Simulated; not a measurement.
**CH$_{6}$OSi···H$_{10}$OSi$_{4}$: density, localisation and related maps**

Input file:

```
crystal:
  periodic: [false, false, false]
  atoms:
    - {symbol: Si, position_ang: [-0.867340, 1.043565, -2.859939]}
    - {symbol: O, position_ang: [-1.584402, 0.717669, -1.401273]}
    - {symbol: C, position_ang: [-2.628199, 1.524822, -0.883258]}
    - {symbol: H, position_ang: [-1.231643, -0.705760, -0.351827]}
    - {symbol: O, position_ang: [-0.941275, -1.305892, 0.355677]}
    - {symbol: Si, position_ang: [0.555457, -0.959321, 0.969207]}
    - {symbol: Si, position_ang: [2.274409, -2.065184, -0.188385]}
    - {symbol: Si, position_ang: [1.042262, 1.337401, 0.854697]}
    - {symbol: Si, position_ang: [0.622413, -1.605581, 3.218037]}
    - {symbol: H, position_ang: [0.226695, 0.057471, -2.993014]}
    - {symbol: H, position_ang: [-1.860503, 0.893040, -3.956441]}
    - {symbol: H, position_ang: [-0.348948, 2.436066, -2.869970]}
    - {symbol: H, position_ang: [-2.299504, 2.562376, -0.769478]}
    - {symbol: H, position_ang: [-2.902380, 1.134272, 0.097046]}
    - {symbol: H, position_ang: [-3.506634, 1.494671, -1.535240]}
    - {symbol: H, position_ang: [2.165120, -3.545500, -0.070733]}
    - {symbol: H, position_ang: [3.592413, -1.645425, 0.366385]}
    - {symbol: H, position_ang: [2.245571, -1.709658, -1.635685]}
    - {symbol: H, position_ang: [2.250738, 1.636632, 1.672416]}
    - {symbol: H, position_ang: [-0.089408, 2.157858, 1.372575]}
    - {symbol: H, position_ang: [1.319664, 1.779263, -0.542193]}
    - {symbol: H, position_ang: [0.295955, -3.048879, 3.375901]}
    - {symbol: H, position_ang: [-0.330629, -0.810844, 4.040988]}
    - {symbol: H, position_ang: [2.000070, -1.373062, 3.734608]}
basis:
  gaussian: {orbitals: def2-TZVPP}
hamiltonian: {xc: pbe0, dispersion: d4}
output: {orbitals: {seedname: orbitals}}
```

Launched as:

```sh
dft run in.yaml --threads 4 --pin off --events-out ev --progress --plain --max-ram 41984MiB --backend cuda --devices 0, --max-vram 37GiB
```

The reactant side of a reaction path; geometry: PBE0-D4/def2-TZVP.

Level of theory: RKS PBE0-D4/def2-TZVPP.

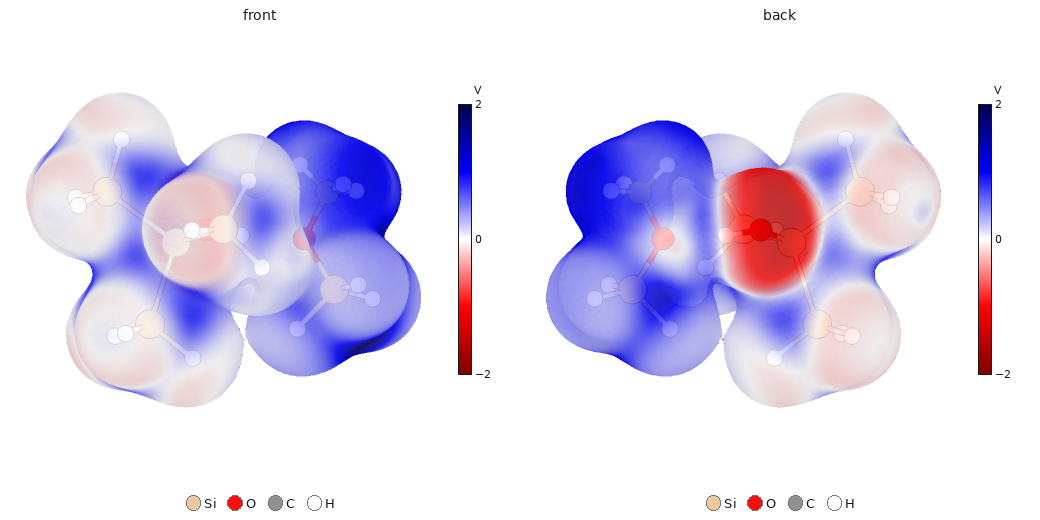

Figure 1. The molecular electrostatic potential painted on the density surface at 0.002 e/bohr³, seen from the front and from behind; red is negative and blue positive.

**Which sites attract a positive test charge, and which a negative one?**

A positive charge is drawn to the negative regions and a negative charge to the positive ones. The most negative region (about −1.4 V) lies over O5, the most positive (about +1.6 V) over Si1. O5 is a likely acceptor of a hydrogen bond.

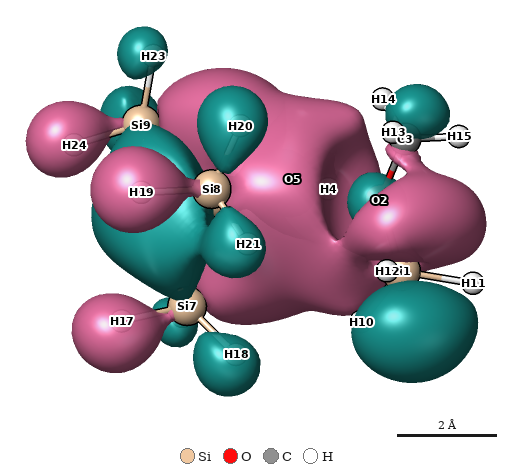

Figure 2. The LUMO at ±0.05 Å⁻³ᐟ² (teal and pink are the two phases), seen at a tilt.

**Where does this orbital lie, and at what energy?**

Its weight (Hirshfeld) is mainly on Si6 (about 25 %), Si8 (about 10 %), Si7 (about 10 %), Si9 (about 10 %), Si1 (about 10 %) and O5 (about 5 %). Its energy is −0.76 eV.

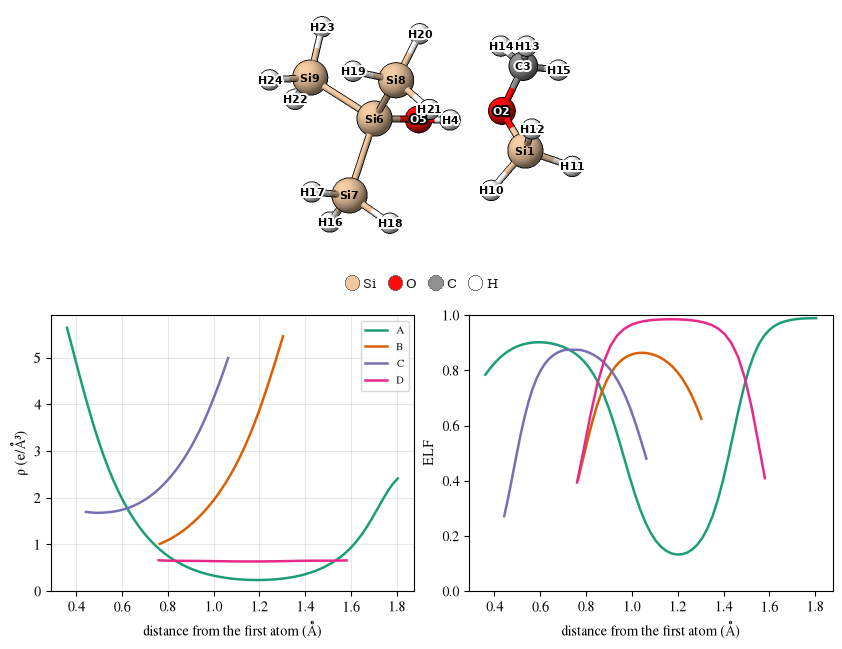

Figure 3. Total electron density and ELF along straight lines between neighbouring atoms. The curves leave out the atomic cores. The structure is drawn too.

**Which curve belongs to which contact (C–O, O–H, Si–O and Si–Si)? The first atom named is at distance zero.**

Curve A: O2···H4 (1.80 Å): the density falls to about 0.24 e/Å³ on the way; the ELF dips to about 0.15 between them (by its geometry a hydrogen bond between the two molecules, with no shared pair). Curve B: Si–O (1.65 Å): ρ is about 1.2 e/Å³ halfway; the ELF peaks at about 0.85 between the atoms (a polar covalent bond). Curve C: C–O (1.42 Å): ρ is about 2 e/Å³ halfway, with its minimum of 1.7 e/Å³ about 0.5 Å from C; the ELF peaks at about 0.85 between the atoms (a polar covalent bond). Curve D: Si–Si (2.34 Å): ρ at the midpoint is about 0.64 e/Å³; the ELF peaks at about 1 between the atoms: a covalent bond.

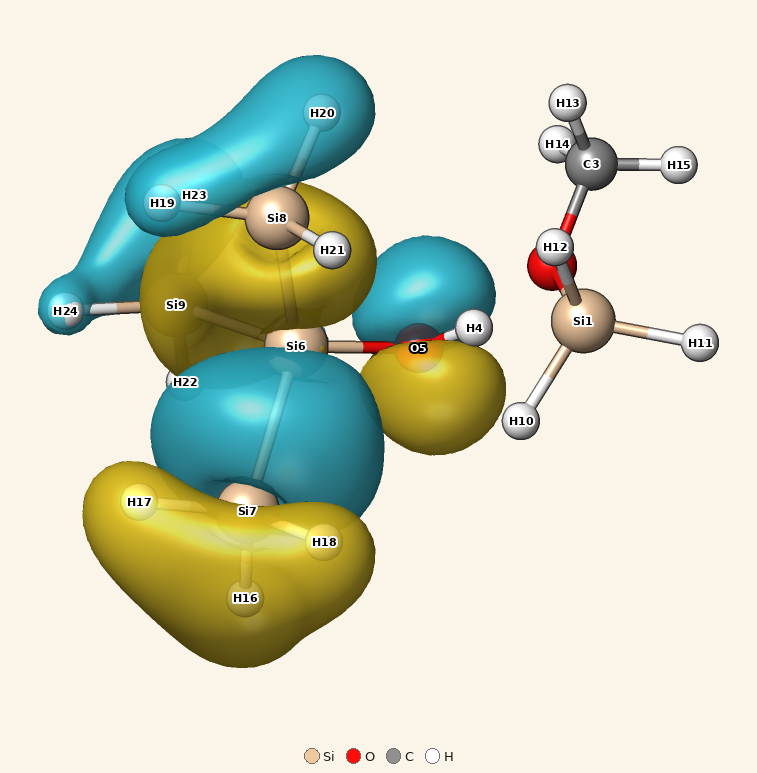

Figure 4. The HOMO at ±0.06 Å⁻³ᐟ² (yellow and cyan are the two phases), seen at a tilt.

**What is the character of this orbital?**

Its weight (Hirshfeld) is mainly on Si7 (about 25 %), Si6 (about 25 %), O5 (about 15 %), Si9 (about 10 %) and Si8 (about 10 %). Its energy is −7.17 eV.

The PBE0-D4/def2-TZVPP run behind this (24 atoms in its input) needed 2.6 s of wall time on one NVIDIA H100 GPU, with 4 threads of AMD EPYC 7R13. The host and GPU were shared with other jobs. The program was a development build.
